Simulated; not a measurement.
## Nudged elastic band of CH$_{5}$AlN$_{2}$O (part 2 of 2)

CH$_{5}$AlN$_{2}$O; RHF/6-31G*. It belongs to a series of runs on one base structure; here: band between the two ends.

Geometry of the input (Å):
```
O  0.9374  -0.1669  -2.5508
Al 0.3840  -0.0755  -0.9661
N  0.9148  -0.5101  0.6577
C  -0.3288  0.0221  1.2242
N  -0.9917  0.4758  -0.0042
H  0.5103  0.1073  -3.3452
H  1.5493  -0.9855  1.2531
H  -0.9047  -0.7439  1.7431
H  -0.1474  0.8423  1.9187
H  -1.8400  0.9836  0.0725
```

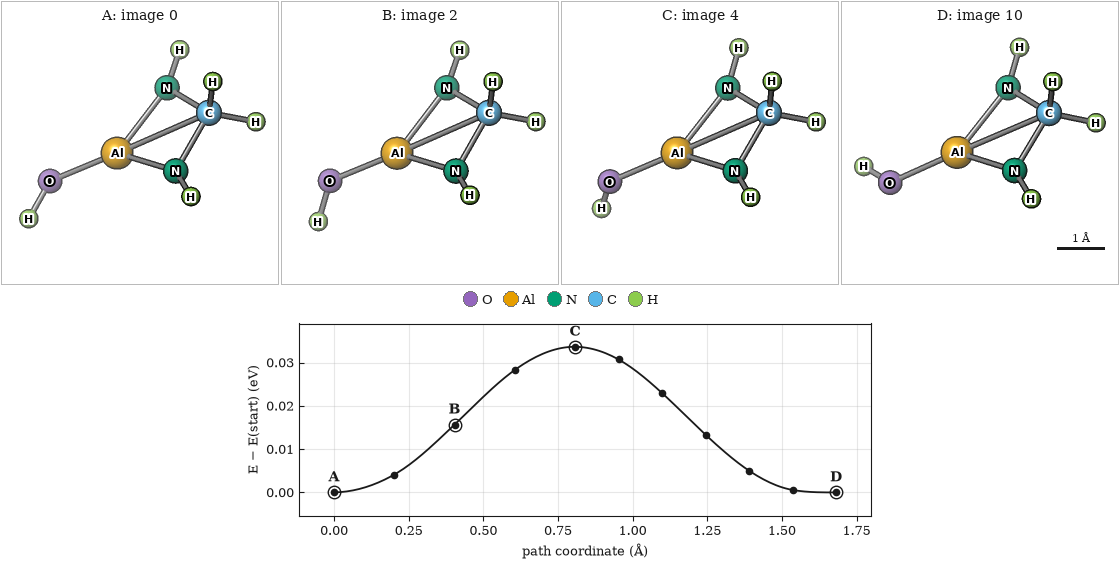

*Images of the last band (counted from 0; ball-and-stick, seen at a tilt) above the energy along the path; the line is a cubic interpolation that uses the forces.*

The highest image is number 4, 0.034 eV above the start and 0.034 eV above the end (the climbing image); start and end have the same energy. The path is 1.68 Å long. The band converged in 37 iterations.

```
Total energy: -12694.26380845 eV, -466.5055904793 hartree
Atom 0 at     0.832741     0.182261    -2.582349 Å, force    -0.000251     0.000100     0.000020 eV/Å
Atom 1 at     0.336927     0.093795    -0.979809 Å, force    -0.000153    -0.000175     0.000658 eV/Å
Atom 2 at     0.886301    -0.504894     0.587267 Å, force    -0.000500    -0.000884    -0.000591 eV/Å
Atom 3 at    -0.334471    -0.005293     1.227035 Å, force     0.000023    -0.000308     0.000110 eV/Å
Atom 4 at    -1.012737     0.562200     0.057729 Å, force     0.000862     0.001333    -0.000839 eV/Å
Atom 5 at     0.713183    -0.400606    -3.312301 Å, force    -0.000007     0.000002     0.000198 eV/Å
Atom 6 at     1.564402    -0.969755     1.141690 Å, force     0.000197     0.000645     0.000325 eV/Å
Atom 7 at    -0.912637    -0.805203     1.689538 Å, force    -0.000014     0.000067    -0.000043 eV/Å
Atom 8 at    -0.123932     0.747070     1.986824 Å, force     0.000100    -0.000053     0.000022 eV/Å
Atom 9 at    -1.866676     1.049424     0.187377 Å, force    -0.000256    -0.000726     0.000139 eV/Å
Dipole moment:    -0.087036    -0.214055    -0.106200 e Å
this run last wrote the band of iteration 37 to [file]
```

## The last band as extended XYZ (Å, eV, eV/Å)
```
10
Properties=species:S:1:pos:R:3:forces:R:3 image=0 energy=-12694.29744
O     0.9374   -0.1669   -2.5508    0.0015  -0.0008  -0.0064
Al    0.3840   -0.0755   -0.9661    0.0003  -0.0004   0.0003
N     0.9148   -0.5101    0.6577   -0.0008  -0.0001   0.0024
C    -0.3288    0.0221    1.2242   -0.0017   0.0009   0.0016
N    -0.9917    0.4758   -0.0042   -0.0010   0.0007   0.0018
H     0.5103    0.1073   -3.3452    0.0003   0.0004   0.0020
H     1.5493   -0.9855    1.2531    0.0004   0.0003  -0.0005
H    -0.9047   -0.7439    1.7431    0.0005   0.0014  -0.0009
H    -0.1474    0.8423    1.9187    0.0007  -0.0017  -0.0006
H    -1.8400    0.9836    0.0725   -0.0002  -0.0009   0.0002
10
Properties=species:S:1:pos:R:3:forces:R:3 image=1 energy=-12694.29332
O     0.9623   -0.0841   -2.5434    0.0000  -0.0200   0.0009
Al    0.3952   -0.0183   -0.9626    0.0011  -0.0136  -0.0005
N     0.9236   -0.4809    0.6548    0.0031   0.0025   0.0030
C    -0.3340    0.0134    1.2244   -0.0019  -0.0053  -0.0011
N    -0.9969    0.4872    0.0032    0.0021  -0.0018  -0.0018
H     0.4892   -0.0352   -3.3568   -0.0071   0.0304   0.0002
H     1.5394   -1.0026    1.2312   -0.0001   0.0012   0.0063
H    -0.8989   -0.7780    1.7168    0.0016   0.0039   0.0045
H    -0.1749    0.8170    1.9428   -0.0003   0.0062  -0.0049
H    -1.8220    1.0305    0.0927    0.0016  -0.0036  -0.0065
10
Properties=species:S:1:pos:R:3:forces:R:3 image=2 energy=-12694.28178
O     0.9570    0.0151   -2.5448    0.0166  -0.0323   0.0041
Al    0.3863    0.0306   -0.9650    0.0061  -0.0101   0.0001
N     0.9140   -0.4815    0.6376    0.0039   0.0021   0.0069
C    -0.3376    0.0053    1.2252    0.0024   0.0028  -0.0003
N    -1.0014    0.5136    0.0188    0.0000  -0.0092  -0.0048
H     0.5259   -0.1821   -3.3587   -0.0286   0.0426  -0.0049
H     1.5429   -0.9985    1.2037   -0.0010  -0.0008   0.0101
H    -0.9057   -0.7946    1.6999    0.0032   0.0012   0.0028
H    -0.1702    0.7894    1.9630   -0.0069   0.0076  -0.0042
H    -1.8281    1.0518    0.1233    0.0044  -0.0040  -0.0099
10
Properties=species:S:1:pos:R:3:forces:R:3 image=3 energy=-12694.26915
O     0.9130    0.1110   -2.5583    0.0185  -0.0162   0.0057
Al    0.3648    0.0683   -0.9713    0.0102  -0.0071  -0.0018
N     0.9003   -0.4914    0.6132    0.0015   0.0033   0.0096
C    -0.3375   -0.0014    1.2262    0.0018   0.0007  -0.0013
N    -1.0082    0.5371    0.0378   -0.0008  -0.0053  -0.0048
H     0.6045   -0.3073   -3.3435   -0.0300   0.0237  -0.0073
H     1.5535   -0.9843    1.1732    0.0002  -0.0010   0.0075
H    -0.9098   -0.8031    1.6928    0.0021  -0.0009   0.0013
H    -0.1510    0.7663    1.9768   -0.0070   0.0049  -0.0026
H    -1.8465    1.0539    0.1561    0.0034  -0.0020  -0.0063
10
Properties=species:S:1:pos:R:3:forces:R:3 image=4 energy=-12694.26381
O     0.8327    0.1823   -2.5823   -0.0003   0.0001   0.0000
Al    0.3369    0.0938   -0.9798   -0.0002  -0.0002   0.0007
N     0.8863   -0.5049    0.5873   -0.0005  -0.0009  -0.0006
C    -0.3345   -0.0053    1.2270    0.0000  -0.0003   0.0001
N    -1.0127    0.5622    0.0577    0.0009   0.0013  -0.0008
H     0.7132   -0.4006   -3.3123    0.0000   0.0000   0.0002
H     1.5644   -0.9698    1.1417    0.0002   0.0006   0.0003
H    -0.9126   -0.8052    1.6895    0.0000   0.0001   0.0000
H    -0.1239    0.7471    1.9868    0.0001  -0.0001   0.0000
H    -1.8667    1.0494    0.1874   -0.0003  -0.0007   0.0001
10
Properties=species:S:1:pos:R:3:forces:R:3 image=5 energy=-12694.26673
O     0.7627    0.2059   -2.6022   -0.0199   0.0069   0.0024
Al    0.3128    0.1031   -0.9868   -0.0095  -0.0079  -0.0029
N     0.8759   -0.5139    0.5696   -0.0057   0.0075  -0.0017
C    -0.3312   -0.0029    1.2280    0.0045  -0.0287   0.0001
N    -1.0164    0.5795    0.0712   -0.0010   0.0204  -0.0107
H     0.8100   -0.4419   -3.2842    0.0264  -0.0094   0.0078
H     1.5750   -0.9500    1.1216    0.0014   0.0060  -0.0056
H    -0.9130   -0.7993    1.6920   -0.0034   0.0041   0.0025
H    -0.1018    0.7411    1.9906    0.0076  -0.0011  -0.0015
H    -1.8910    1.0274    0.2031   -0.0004   0.0021   0.0096
10
Properties=species:S:1:pos:R:3:forces:R:3 image=6 energy=-12694.27450
O     0.6872    0.2060   -2.6224   -0.0321  -0.0006  -0.0057
Al    0.2835    0.1039   -0.9948   -0.0075  -0.0033  -0.0070
N     0.8686   -0.5167    0.5529   -0.0104  -0.0033  -0.0080
C    -0.3281   -0.0019    1.2280   -0.0017  -0.0032   0.0027
N    -1.0246    0.5901    0.0827    0.0001   0.0131   0.0032
H     0.9160   -0.4563   -3.2516    0.0449  -0.0049   0.0144
H     1.5879   -0.9233    1.1014    0.0035   0.0019  -0.0112
H    -0.9090   -0.7968    1.6957   -0.0023   0.0040   0.0012
H    -0.0847    0.7373    1.9908    0.0108  -0.0038   0.0005
H    -1.9137    1.0066    0.2203   -0.0053  -0.0001   0.0099
10
Properties=species:S:1:pos:R:3:forces:R:3 image=7 energy=-12694.28414
O     0.6305    0.1828   -2.6393   -0.0340  -0.0085  -0.0129
Al    0.2551    0.0997   -1.0037   -0.0080  -0.0176   0.0257
N     0.8597   -0.5140    0.5406   -0.0025  -0.0032  -0.0267
C    -0.3298    0.0027    1.2267   -0.0124  -0.0015  -0.0005
N    -1.0383    0.5940    0.0878    0.0059   0.0162  -0.0100
H     1.0378   -0.4487   -3.2075    0.0450   0.0084   0.0140
H     1.5948   -0.8981    1.0845   -0.0032   0.0049  -0.0072
H    -0.9070   -0.7909    1.7011   -0.0011   0.0040   0.0022
H    -0.0783    0.7425    1.9863    0.0128  -0.0004  -0.0001
H    -1.9414    0.9789    0.2265   -0.0024  -0.0023   0.0156
10
Properties=species:S:1:pos:R:3:forces:R:3 image=8 energy=-12694.29244
O     0.5752    0.1400   -2.6533   -0.0220  -0.0016  -0.0157
Al    0.2262    0.0807   -1.0111   -0.0153  -0.0208   0.0006
N     0.8490   -0.5217    0.5295    0.0033   0.0027  -0.0078
C    -0.3288    0.0090    1.2261   -0.0100  -0.0173  -0.0016
N    -1.0492    0.5952    0.0915    0.0074   0.0182   0.0076
H     1.1411   -0.4026   -3.1758    0.0326   0.0081   0.0138
H     1.5960   -0.8879    1.0695   -0.0003   0.0015  -0.0036
H    -0.9047   -0.7771    1.7140   -0.0004   0.0054   0.0071
H    -0.0621    0.7529    1.9764    0.0073   0.0033  -0.0043
H    -1.9595    0.9606    0.2363   -0.0026   0.0005   0.0040
10
Properties=species:S:1:pos:R:3:forces:R:3 image=9 energy=-12694.29688
O     0.5275    0.0931   -2.6666   -0.0122   0.0026  -0.0095
Al    0.1915    0.0538   -1.0203    0.0043  -0.0128  -0.0018
N     0.8335   -0.5434    0.5144    0.0000   0.0071   0.0072
C    -0.3227    0.0142    1.2264   -0.0056  -0.0027  -0.0028
N    -1.0553    0.6017    0.0995    0.0024   0.0014   0.0050
H     1.2147   -0.3382   -3.1464    0.0097   0.0039   0.0055
H     1.5965   -0.8877    1.0466   -0.0001  -0.0039  -0.0039
H    -0.9022   -0.7561    1.7347   -0.0003   0.0020   0.0022
H    -0.0291    0.7622    1.9624    0.0024   0.0013  -0.0018
H    -1.9714    0.9494    0.2521   -0.0006   0.0011  -0.0001
10
Properties=species:S:1:pos:R:3:forces:R:3 image=10 energy=-12694.29745
O     0.5044    0.0558   -2.6742    0.0005   0.0004  -0.0018
Al    0.1774    0.0300   -1.0253   -0.0038  -0.0001   0.0106
N     0.8515   -0.5064    0.5169   -0.0023   0.0009  -0.0002
C    -0.3204    0.0198    1.2265    0.0016   0.0006  -0.0073
N    -1.0814    0.5531    0.0920    0.0047  -0.0022  -0.0024
H     1.2544   -0.2821   -3.1347    0.0004   0.0000  -0.0003
H     1.5722   -0.9400    1.0421   -0.0010   0.0007  -0.0011
H    -0.8648   -0.7615    1.7563   -0.0012  -0.0027   0.0011
H    -0.0522    0.7956    1.9433    0.0015   0.0022   0.0014
H    -1.9580    0.9847    0.2600   -0.0004   0.0002   0.0002
```

## Results in brief

- outcome: converged
- highest image above the start: 0.034 eV
- highest image above the end: 0.034 eV
- hardware: 1 thread of Arm Neoverse V1, 24 GiB of memory available, shared host
- wall time: 11 min
- peak memory: 0.17 GiB

Whether the highest image is a saddle point, and of what order, was not checked.
